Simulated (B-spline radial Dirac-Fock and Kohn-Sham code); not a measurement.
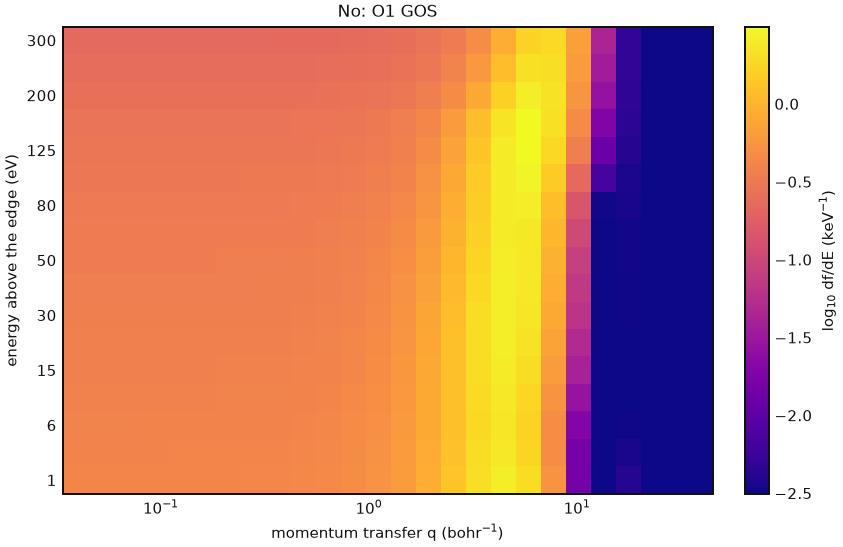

Figure. The generalised oscillator strength of one subshell against momentum transfer and energy above the edge (a Bethe surface; one row an energy, not to scale). Species: the nobelium atom, O1 (5s) edge at 482.1 eV (a computed orbital energy). Method: first Born approximation, a Dirac–Hartree–Slater potential with a Latter tail, continuum alone (no white lines) (computed with a B-spline radial atomic code).

At 250 eV above the edge the optical limit (small q) is 0.238 keV⁻¹; the strength rises to 2.13 keV⁻¹ at q ≈ 5.8 bohr⁻¹ (the Bethe ridge) and has dropped to half near q ≈ 9.2 bohr⁻¹. At 10 eV above the edge the optical limit is 0.380 keV⁻¹.
